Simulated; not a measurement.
# RbIO3: a trial structure relaxed, part 2 of 3

Aim: relax RbIO3 from this start, hexagonal perovskite (2H) type (P6_3/mmc, No. 194), and see where it ends.

DFT PBEsol, scalar-relativistic, plane waves, PAW. Earlier steps stand in the parts before.

## 3. A loose first relaxation

File input.yaml:

```yaml
crystal:
  lattice:
    - [6.3144694194, 0.0, 0.0]
    - [-3.1572347097, 5.4684909286, 0.0]
    - [0.0, 0.0, 5.3947776035]
  atoms:
    - { symbol: Rb, position: [0.3333333333, 0.6666666667, 0.75] }
    - { symbol: Rb, position: [0.6666666667, 0.3333333333, 0.25] }
    - { symbol: I, position: [0.0, 0.0, 0.5] }
    - { symbol: I, position: [0.0, 0.0, 0.0] }
    - { symbol: O, position: [0.146, 0.2919999999, 0.25] }
    - { symbol: O, position: [0.854, 0.146, 0.75] }
    - { symbol: O, position: [0.854, 0.7080000001, 0.75] }
    - { symbol: O, position: [0.146, 0.854, 0.25] }
    - { symbol: O, position: [0.7080000001, 0.854, 0.25] }
    - { symbol: O, position: [0.2919999999, 0.146, 0.75] }
basis:
  ecutwfc: 420
kpoints:
  mp_grid: { grid: [3, 3, 4] }
hamiltonian:
  xc: pbesol
scf:
  occupations: { method: gaussian, width: 0.1 }
  lower_state_search: "off"
output:
  forces: true
  stress: true
  eigenvalues: true
relax:
  adjacent_minimum: "off"
  f_tol: 0.04
  max_steps: 70
  cell: { stress_tol: 0.4 }
```

The run is started by

```
> dft run input.yaml --threads 1 --pin off --max-ram 2560MiB --backend cpu --events-out ev --progress --plain --runs-dir out
```

The program printed:

```text
Warning: RAYON_NUM_THREADS=1 ignored (pool sized by the plan → 1); use --threads N
Engine: dft, aarch64-unknown-linux-gnu
Pseudopotentials: kind: paw
Pseudopotential: Rb, paw, valence charge 9, recommended cutoff 420 eV (normal), Rb.paw
Pseudopotential: I, paw, valence charge 17, recommended cutoff 420 eV (normal), I.paw
Pseudopotential: O, paw, valence charge 6, recommended cutoff 420 eV (normal), O.paw
Functional definition: PBEsol
  exchange = pbesol_x
  correlation = pbesol_c
Crystal: 10 atoms, lattice volume = 186.285 Å³
Basis set: ecut = 420 eV, 3643 PW (Γ), exchange–correlation on 90×90×80 points (8 copies of the dense FFT grid, shifted against one another)
Bands: 54, of which v1, the nominal top of the filled ones, is band 44 counted from 1 (43 counted from 0)
Symmetry: 24 space group operations
Space group: P63/mmc (ITA 194), of the structure as read, at distance tolerance 5.7e-5 Å
k-points: 9 of 36
Non-local potential: Rb, projectors of the file, l = 0: 3, l = 1: 2, l = 2: 2
Non-local potential: I, projectors of the file, l = 0: 2, l = 1: 2, l = 2: 2, l = 3: 2
Non-local potential: O, projectors of the file, l = 0: 2, l = 1: 2, l = 2: 1
PAW form: soft (Blöchl's): semilocal exchange-correlation on the pseudo side does not see the compensation charge
PAW frozen core: Rb, regenerated for the run's functional, and the local potential with it (the file was generated under x = pbe(κ = 0.804, μ = 0.2195149727645171), c = pbe(β = 0.06672455060314922))
PAW frozen core: I, regenerated for the run's functional, and the local potential with it (the file was generated under x = pbe(κ = 0.804, μ = 0.2195149727645171), c = pbe(β = 0.06672455060314922))
PAW frozen core: O, regenerated for the run's functional, and the local potential with it (the file was generated under x = pbe(κ = 0.804, μ = 0.2195149727645171), c = pbe(β = 0.06672455060314922))
PAW one-centre angular grid: Rb, 110 points (default); XC on 64 Gauss nodes
PAW one-centre angular grid: I, 590 points (default); XC on 64 Gauss nodes
PAW one-centre angular grid: O, 110 points (default); XC on 64 Gauss nodes
Initial density: superposition of atomic densities (neutral atoms: chi_scale 0, normalization atom), corrected by the library's trained network
Initial wavefunctions: pseudopotential atomic-orbital guess
Functional: x = pbesol(κ = 0.804, μ = 0.12345679012345678), c = pbesol(β = 0.046)
SCF iter   1: F=—  HF=-24653.535671 eV  |F-HF|=—  |Δ(HF+E_count)|=         —  Δρ=1.10e-2  dr2=6.92e-2  ethr=1.77e-3  ⟨swp⟩=9.8  Hψ=2632  notcnv=0
preconditioner: auto → Resta (q_TF=auto, 2.408 Å⁻¹)  ε∞=3.8  [insulator: Δε(μ)=2.247 eV  Ē_g=12.969 eV  σ=0.100 eV  W_gap=1.00  n_scr=46 (ndim 8)  ℏωp=21.8 eV  f_vac=0.136  D(μ)=0.00/eV (n_scr^D=0)  ε∞_Penn≈3.8]
SCF iter   2: F=—  HF=-24653.522586 eV  |F-HF|=—  |Δ(HF+E_count)|=   1.31e-2  Δρ=5.21e-3  dr2=1.63e-2  ethr=7.87e-5  ⟨swp⟩=1.9  Hψ=671  notcnv=0  defer=1
SCF iter   3: F=—  HF=-24653.520255 eV  |F-HF|=—  |Δ(HF+E_count)|=   2.33e-3  Δρ=1.63e-3  dr2=3.49e-3  ethr=1.85e-5  ⟨swp⟩=2.0  Hψ=660  notcnv=0  defer=1
SCF iter   4: F=—  HF=-24653.519604 eV  |F-HF|=—  |Δ(HF+E_count)|=   6.52e-4  Δρ=3.18e-4  dr2=1.39e-4  ethr=3.97e-6  ⟨swp⟩=2.0  Hψ=681  notcnv=0  defer=1
SCF iter   5: F=—  HF=-24653.519681 eV  |F-HF|=—  |Δ(HF+E_count)|=   7.71e-5  Δρ=9.81e-5  dr2=1.77e-5  ethr=1.58e-7  ⟨swp⟩=2.0  Hψ=788  notcnv=0  defer=1
SCF iter   6: F=—  HF=-24653.519541 eV  |F-HF|=—  |Δ(HF+E_count)|=   1.40e-4  Δρ=2.99e-5  dr2=2.27e-6  ethr=2.01e-8  ⟨swp⟩=2.7  Hψ=838  notcnv=0  defer=1
SCF iter   7: F=—  HF=-24653.519542 eV  |F-HF|=—  |Δ(HF+E_count)|=   1.57e-6  Δρ=6.31e-6  dr2=1.07e-7  ethr=2.58e-9  ⟨swp⟩=2.0  Hψ=673  notcnv=0  defer=1
SCF iter   8: F=-24653.519542 eV  HF=-24653.519542 eV  |F-HF|=3.54e-9  |Δ(HF+E_count)|=   1.66e-7  Δρ=2.70e-6  dr2=1.16e-8  ethr=1.14e-10  ⟨swp⟩=13.7  Hψ=2376  notcnv=0
SCF 1 converged in 8 iterations: F = -24653.519542 eV  dr2 = 1.16e-8
relax step   1: F+E_penalty+E_count = -24653.51954228 eV  Δ(F+E_penalty+E_count) = +0.000e0 eV  max|allowed force component| = 7.067e-1 eV/Å  Δτ_max = 0.0000 Å  P = +7.985 GPa  Ω = 186.285 Å³  (8 SCF iters, dr2 threshold 1.00e-7 eV, accepted)
Crystal: 10 atoms, lattice volume = 195.365 Å³
Basis set: ecut = 420 eV, 3847 PW (Γ), exchange–correlation on 90×90×80 points (8 copies of the dense FFT grid, shifted against one another)
Initial density: handed on by an earlier stage of this run
Initial wavefunctions: those handed on with the density
iter 1 solved again at ethr=1.12e-4 eV; its pass at ethr=3.10e-3 eV (dr2=9.82e-2 eV) is discarded
SCF iter   1: F=—  HF=-24654.107163 eV  |F-HF|=—  |Δ(HF+E_count)|=         —  Δρ=7.21e-3  dr2=9.75e-2  ethr=1.12e-4  ⟨swp⟩=2.0  Hψ=2740  notcnv=0
preconditioner: auto → Resta (q_TF=auto, 2.389 Å⁻¹)  ε∞=3.9  [insulator: Δε(μ)=1.863 eV  Ē_g=12.543 eV  σ=0.100 eV  W_gap=1.00  n_scr=46 (ndim 8)  ℏωp=21.3 eV  f_vac=0.151  D(μ)=0.00/eV (n_scr^D=0)  ε∞_Penn≈3.9]
SCF iter   2: F=—  HF=-24654.086826 eV  |F-HF|=—  |Δ(HF+E_count)|=   2.03e-2  Δρ=2.88e-3  dr2=1.34e-2  ethr=1.11e-4  ⟨swp⟩=2.0  Hψ=714  notcnv=0
SCF iter   3: F=—  HF=-24654.084278 eV  |F-HF|=—  |Δ(HF+E_count)|=   2.55e-3  Δρ=1.38e-3  dr2=4.18e-3  ethr=1.52e-5  ⟨swp⟩=2.0  Hψ=616  notcnv=0
SCF iter   4: F=—  HF=-24654.083419 eV  |F-HF|=—  |Δ(HF+E_count)|=   8.59e-4  Δρ=2.97e-4  dr2=1.56e-4  ethr=4.74e-6  ⟨swp⟩=2.1  Hψ=753  notcnv=0
SCF iter   5: F=—  HF=-24654.083247 eV  |F-HF|=—  |Δ(HF+E_count)|=   1.72e-4  Δρ=4.64e-5  dr2=3.58e-6  ethr=1.77e-7  ⟨swp⟩=2.0  Hψ=731  notcnv=0
SCF iter   6: F=-24654.083253 eV  HF=-24654.083252 eV  |F-HF|=4.62e-7  |Δ(HF+E_count)|=   5.12e-6  Δρ=1.07e-5  dr2=2.18e-7  ethr=1.14e-9  ⟨swp⟩=11.4  Hψ=2574  notcnv=0
SCF 2 converged in 6 iterations: F = -24654.083253 eV  dr2 = 2.18e-7
relax step   2: F+E_penalty+E_count = -24654.08325256 eV  Δ(F+E_penalty+E_count) = -5.637e-1 eV  max|allowed force component| = 1.350e-1 eV/Å  Δτ_max = 0.0036 Å  P = +1.588 GPa  Ω = 195.365 Å³  energy of the carried Pulay correction = -2.240e-2 eV  (6 SCF iters, dr2 threshold 1.00e-6 eV, accepted)
Crystal: 10 atoms, lattice volume = 197.479 Å³
Basis set: ecut = 420 eV, 3871 PW (Γ), exchange–correlation on 90×90×80 points (8 copies of the dense FFT grid, shifted against one another)
iter 1 solved again at ethr=7.27e-6 eV; its pass at ethr=3.10e-3 eV (dr2=6.40e-3 eV) is discarded
SCF iter   1: F=—  HF=-24654.111494 eV  |F-HF|=—  |Δ(HF+E_count)|=         —  Δρ=1.91e-3  dr2=6.33e-3  ethr=7.27e-6  ⟨swp⟩=2.1  Hψ=2597  notcnv=0
preconditioner: auto → Resta (q_TF=auto, 2.384 Å⁻¹)  ε∞=3.9  [insulator: Δε(μ)=1.822 eV  Ē_g=12.451 eV  σ=0.100 eV  W_gap=1.00  n_scr=46 (ndim 8)  ℏωp=21.1 eV  f_vac=0.156  D(μ)=0.00/eV (n_scr^D=0)  ε∞_Penn≈3.9]
SCF iter   2: F=—  HF=-24654.110172 eV  |F-HF|=—  |Δ(HF+E_count)|=   1.32e-3  Δρ=7.62e-4  dr2=8.61e-4  ethr=7.19e-6  ⟨swp⟩=2.0  Hψ=667  notcnv=0
SCF iter   3: F=—  HF=-24654.109778 eV  |F-HF|=—  |Δ(HF+E_count)|=   3.95e-4  Δρ=3.68e-4  dr2=2.60e-4  ethr=9.78e-7  ⟨swp⟩=2.0  Hψ=629  notcnv=0
SCF iter   4: F=—  HF=-24654.109733 eV  |F-HF|=—  |Δ(HF+E_count)|=   4.46e-5  Δρ=6.97e-5  dr2=1.27e-5  ethr=2.96e-7  ⟨swp⟩=2.7  Hψ=813  notcnv=0
SCF iter   5: F=-24654.109736 eV  HF=-24654.109736 eV  |F-HF|=3.45e-7  |Δ(HF+E_count)|=   3.03e-6  Δρ=1.04e-5  dr2=3.08e-7  ethr=1.14e-9  ⟨swp⟩=8.3  Hψ=2722  notcnv=0
SCF 3 converged in 5 iterations: F = -24654.109736 eV  dr2 = 3.08e-7
relax step   3: F+E_penalty+E_count = -24654.10973649 eV  Δ(F+E_penalty+E_count) = -2.648e-2 eV  max|allowed force component| = 3.125e-2 eV/Å  Δτ_max = 0.0005 Å  P = +0.226 GPa  Ω = 197.479 Å³  energy of the carried Pulay correction = -2.746e-2 eV  (5 SCF iters, dr2 threshold 1.00e-6 eV, accepted)
[... 8 lines left out ...]
relax step   4: F+E_penalty+E_count = -24654.11001071 eV  Δ(F+E_penalty+E_count) = -2.742e-4 eV  max|allowed force component| = 4.514e-3 eV/Å  Δτ_max = 0.0012 Å  P = +0.011 GPa  Ω = 197.635 Å³  energy of the carried Pulay correction = -2.783e-2 eV  (4 SCF iters, dr2 threshold 6.17e-7 eV, accepted)
[... 10 lines left out ...]
relax step   5: F+E_penalty+E_count = -24654.15928053 eV  Δ(F+E_penalty+E_count) = -4.927e-2 eV  max|allowed force component| = 5.259e-3 eV/Å  Δτ_max = 0.0000 Å  P = +0.387 GPa  Ω = 197.635 Å³  stress off target by 7.31e-1 GPa  SCF on the basis re-selected at this cell (its energy is not comparable with the rows above)  (6 SCF iters)
[... 11 lines left out ...]
relax step   6: F+E_penalty+E_count = -24654.15814212 eV  Δ(F+E_penalty+E_count) = +1.138e-3 eV  max|allowed force component| = 2.717e-3 eV/Å  Δτ_max = 0.0042 Å  P = +0.087 GPa  Ω = 198.975 Å³  energy of the carried Pulay correction = -3.271e-3 eV  (5 SCF iters, dr2 threshold 1.00e-6 eV, accepted)
iter 1 solved again at ethr=8.91e-8 eV; its pass at ethr=3.10e-3 eV (dr2=7.84e-5 eV) is discarded
SCF iter   1: F=—  HF=-24654.159289 eV  |F-HF|=—  |Δ(HF+E_count)|=         —  Δρ=2.40e-4  dr2=3.75e-6  ethr=8.91e-8  ⟨swp⟩=4.1  Hψ=4061  notcnv=0
preconditioner: auto → Resta (q_TF=auto, 2.381 Å⁻¹)  ε∞=3.9  [insulator: Δε(μ)=1.812 eV  Ē_g=12.412 eV  σ=0.100 eV  W_gap=1.00  n_scr=46 (ndim 8)  ℏωp=21.1 eV  f_vac=0.158  D(μ)=0.00/eV (n_scr^D=0)  ε∞_Penn≈3.9]
SCF iter   2: F=—  HF=-24654.161261 eV  |F-HF|=—  |Δ(HF+E_count)|=   1.97e-3  Δρ=1.21e-4  dr2=1.18e-6  ethr=4.26e-9  ⟨swp⟩=2.1  Hψ=843  notcnv=0
SCF iter   3: F=—  HF=-24654.161897 eV  |F-HF|=—  |Δ(HF+E_count)|=   6.37e-4  Δρ=4.28e-5  dr2=1.83e-7  ethr=1.34e-9  ⟨swp⟩=2.0  Hψ=742  notcnv=0
SCF iter   4: F=—  HF=-24654.161985 eV  |F-HF|=—  |Δ(HF+E_count)|=   8.74e-5  Δρ=3.39e-6  dr2=6.53e-9  ethr=2.08e-10  ⟨swp⟩=2.0  Hψ=792  notcnv=0
SCF iter   5: F=-24654.161985 eV  HF=-24654.161985 eV  |F-HF|=3.38e-9  |Δ(HF+E_count)|=   4.44e-7  Δρ=6.95e-7  dr2=1.27e-9  ethr=7.27e-12  ⟨swp⟩=10.1  Hψ=2114  notcnv=0
SCF 7 converged in 5 iterations: F = -24654.161985 eV  dr2 = 1.27e-9
relax step   7: F+E_penalty+E_count = -24654.16198505 eV  Δ(F+E_penalty+E_count) = -3.843e-3 eV  max|allowed force component| = 2.967e-3 eV/Å  Δτ_max = 0.0000 Å  P = +0.095 GPa  Ω = 198.975 Å³  stress off target by 1.11e-1 GPa  SCF on the basis re-selected at this cell (its energy is not comparable with the rows above)  (5 SCF iters)
basis re-selected at this cell: Δ(F+E_penalty+E_count) = -3.843e-3 eV, ΔP = +0.008 GPa vs the last step (what re-selecting the basis moved, of the pressure what is left beyond the Pulay correction that the steps carried, after the strain that the cell walked since its last selection, with what the two solves' SCF thresholds leave and, on support functions, any second-order correction that the steps lacked; it is no measure of the basis error at this ecutwfc). This SCF's stress stands 1.11e-1 GPa from its target on what of the cell is left free (relax.cell.stress_tol is 4.00e-1 GPa) and its largest allowed force component is 2.97e-3 eV/Å (relax.f_tol is 4.00e-2 eV/Å): within both
SCF converged after 5 iterations
Free energy (F): -24654.161985 eV
Harris-Foulkes:  -24654.161985 eV  (|F-HF|=3.38e-9)
Internal energy: -24654.161985 eV  (E = F + TS)
E sigma→0 (E₀):  -24654.161985 eV
Fermi energy:    6.413082 eV
--- Per-component energies (eV) ---
  E_band       = -1073.132211
  E_kinetic    = 1809.844349
  E_local      = -9409.982459  (includes V_loc(G=0)·N_el)
  E_nonlocal   = 450.382385
  E_hartree    = 4131.325381
  E_xc         = -954.511131
  E_vxc        = -1095.338550  (∫ρ·V_xc dr)
  E_paw        = -15505.077006  (= ΣΔE_a)
  E_vpaw       = -1090.704614  (= ΣTr[D̂ρ^β])
  E_aug_tail   = 0.014118  (compensation charges beyond the density's cutoff)
  E_ewald      = -5177.440975
  E_core_change = 1.283353  (= ΣΔE_core)
  E_smearing   = -0.000000  (= −TS)
  E_closure    = 0.000000  (closes the sum)
  Σ components = -24654.161985   (vs F -24654.161985, Δ=0.00e0)
--- Forces (eV/Å), atoms counted from 1 ---
  atom   1  Rb    -0.00000000     0.00000000     0.00000000
  atom   2  Rb    -0.00000000    -0.00000000     0.00000000
  atom   3  I      0.00000000    -0.00000000     0.00000000
  atom   4  I     -0.00000000    -0.00000000     0.00000000
  atom   5  O      0.00000000    -0.00296668     0.00000000
  atom   6  O      0.00256922    -0.00148334     0.00000000
  atom   7  O      0.00000000     0.00296668     0.00000000
  atom   8  O     -0.00256922     0.00148334     0.00000000
  atom   9  O      0.00256922     0.00148334     0.00000000
  atom  10  O     -0.00256922    -0.00148334     0.00000000
  max |Σ_I F_I| component: 6.07e-18 eV/Å
--- Stress (GPa, compression-positive) ---
        0.086897       0.000000       0.000000
       -0.000000       0.086897       0.000000
        0.000000       0.000000       0.110521
  P = ⅓ Tr σ = 0.0948 GPa (0.948 kbar)
--- Band table (eV; the first three rows and the last of 9) ---
  k-point 0: bands = ["-42.3258", "-42.2462", "-42.2462", "-42.2216", "-42.2175", "-42.2175", "-42.2094", "-42.2094", "-42.2012", "-42.2012", "-20.0397", "-20.0234", "-15.1305", "-12.9321", "-12.0985", "-12.0985", "-11.4583", "-11.4583", "-8.9440", "-5.9934", "-4.2453", "-4.2453", "-4.1919", "-4.1482", "-4.1482", "-4.1011", "-1.9605", "-1.0275", "-1.0275", "0.6478", "0.6478", "1.1869", "2.3188", "2.3188", "2.7471", "2.7471", "3.7014", "3.7014", "3.8111", "3.8111", "3.9958", "4.1196", "4.4273", "5.2750", "7.4531", "7.4531", "8.9305", "9.1308", "9.1308", "10.1004", "10.6022", "11.9679", "11.9679", "12.8451"]
  k-point 1: bands = ["-42.3106", "-42.2415", "-42.2415", "-42.2369", "-42.2209", "-42.2209", "-42.2086", "-42.2086", "-42.2032", "-42.2032", "-20.0371", "-20.0256", "-14.9144", "-13.4442", "-12.0111", "-12.0111", "-11.5590", "-11.5590", "-8.2506", "-6.2433", "-4.2425", "-4.2425", "-4.2103", "-4.1701", "-4.1701", "-4.1158", "-1.7186", "-0.7966", "-0.7966", "0.2468", "0.3433", "0.3433", "2.4581", "2.4581", "2.8285", "2.8285", "3.7242", "3.7242", "3.7660", "3.7660", "4.0554", "4.3605", "4.8402", "5.2962", "7.4431", "7.4431", "8.7411", "8.7411", "8.9991", "9.1279", "11.3773", "12.4188", "12.4188", "12.6025"]
  k-point 2: bands = ["-42.2738", "-42.2738", "-42.2306", "-42.2306", "-42.2306", "-42.2306", "-42.2065", "-42.2065", "-42.2065", "-42.2065", "-20.0311", "-20.0311", "-14.2987", "-14.2987", "-11.7916", "-11.7916", "-11.7916", "-11.7916", "-7.0465", "-7.0465", "-4.2153", "-4.2153", "-4.2153", "-4.2153", "-4.1823", "-4.1823", "-0.9949", "-0.9949", "-0.2521", "-0.2521", "-0.2521", "-0.2521", "2.7490", "2.7490", "2.7490", "2.7490", "3.7131", "3.7131", "3.7131", "3.7131", "4.2047", "4.2047", "5.3330", "5.3330", "7.9140", "7.9140", "7.9140", "7.9140", "8.8982", "8.8982", "11.8523", "11.8523", "12.9592", "12.9592"]
  k-point 8: bands = ["-42.2738", "-42.2738", "-42.2306", "-42.2306", "-42.2306", "-42.2306", "-42.2065", "-42.2065", "-42.2065", "-42.2065", "-20.0295", "-20.0295", "-14.2956", "-14.2956", "-11.8350", "-11.8350", "-11.7900", "-11.7900", "-7.0141", "-7.0141", "-4.1958", "-4.1958", "-4.1193", "-4.1193", "-4.0996", "-4.0996", "-0.8997", "-0.8997", "-0.3623", "-0.3623", "-0.3326", "-0.3326", "2.6116", "2.6116", "2.7850", "2.7850", "3.3338", "3.3338", "3.5153", "3.5153", "3.9950", "3.9950", "5.5084", "5.5084", "8.0122", "8.0122", "8.0773", "8.0773", "9.7171", "9.7171", "12.0494", "12.0494", "12.8213", "12.8213"]
--- Relaxed structure (5 steps of the walk, 5 accepted, 2 SCFs on fresh bases) ---
  F+E_penalty+E_count = -24654.16198505 eV   max|allowed force component| = 2.967e-3 eV/Å   (the final SCF, on the basis selected at the relaxed cell)
  cell:  # Å, volume = 198.9749 Å³
    - [6.316160876203772, -1.1356646539630749e-33, 0.0]
    - [-3.158080438101886, 5.469955773181845, 0.0]
    - [0.0, 0.0, 5.759189582029374]
  atoms:
    - { symbol: Rb, position: [0.33333333333333326, 0.6666666666666666, 0.7499999999999999] }
    - { symbol: Rb, position: [0.6666666666666667, 0.33333333333333326, 0.24999999999999997] }
    - { symbol: I, position: [3.0199597645072686e-20, 5.3531146049735585e-20, 0.49999999999999994] }
    - { symbol: I, position: [3.01995976450727e-20, 5.35311460497356e-20, -2.3056182240823483e-35] }
    - { symbol: O, position: [0.14535180430812922, 0.29070360861625844, 0.24999999999999997] }
    - { symbol: O, position: [0.8546481956918709, 0.14535180430812922, 0.7499999999999999] }
    - { symbol: O, position: [0.8546481956918707, 0.7092963913837413, 0.7499999999999999] }
    - { symbol: O, position: [0.14535180430812927, 0.8546481956918707, 0.24999999999999997] }
    - { symbol: O, position: [0.7092963913837413, 0.8546481956918707, 0.24999999999999997] }
    - { symbol: O, position: [0.29070360861625855, 0.14535180430812922, 0.7499999999999999] }
```

Wall time 46 s (1 thread of Arm Neoverse V1, shared host); peak memory 0.45 GiB.

The steps of the relaxation:

| step | E - E(step 1) (eV/cell) | largest force component (eV/Å) | pressure (GPa) | volume (Å³) |
| --- | --- | --- | --- | --- |
| 1 | 0.0000 | 0.7067 | 7.98 | 186.29 |
| 2 | -0.5637 | 0.1350 | 1.59 | 195.36 |
| 3 | -0.5902 | 0.0312 | 0.23 | 197.48 |
| 4 | -0.5905 | 0.0045 | 0.01 | 197.64 |
| 5 | -0.6397 | 0.0053 | 0.39 | 197.64 |
| 6 | -0.6386 | 0.0027 | 0.09 | 198.97 |
| 7 | -0.6424 | 0.0030 | 0.09 | 198.97 |

Step 1 is the start. Steps 5, 7 each repeat the geometry before them on a plane-wave basis chosen anew, so the energy can jump there without any move.

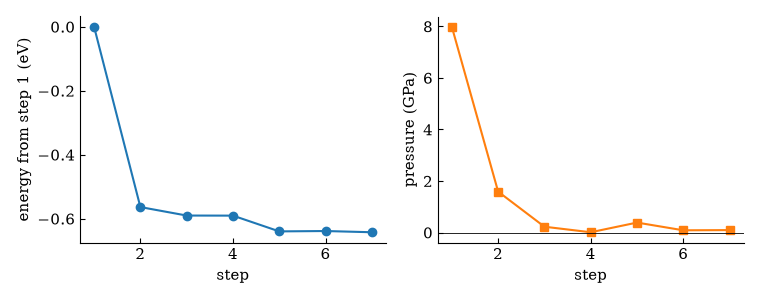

Energy and pressure along the relaxation.

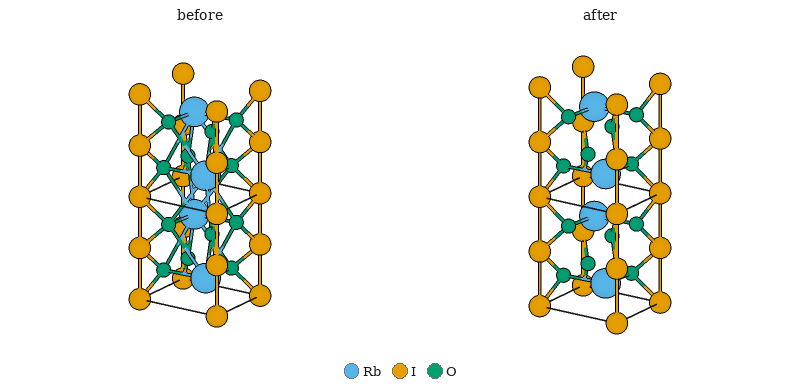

Before and after, at one scale.

|  | before | after | change |
| --- | --- | --- | --- |
| a (Å) | 6.314 | 6.316 | 0.0 % |
| b (Å) | 6.314 | 6.316 | 0.0 % |
| c (Å) | 5.395 | 5.759 | +6.8 % |
| volume (Å³/atom) | 18.63 | 19.90 | +6.8 % |
| shortest distance (Å) | 2.090 | 2.145 | +2.6 % |
| space group (0.01 Å) | P6_3/mmc | P6_3/mmc | same |

Forces and stress were held to the start's 24 operations: a distortion of lower symmetry was not tested.

(Continued in part 3 of 3.)
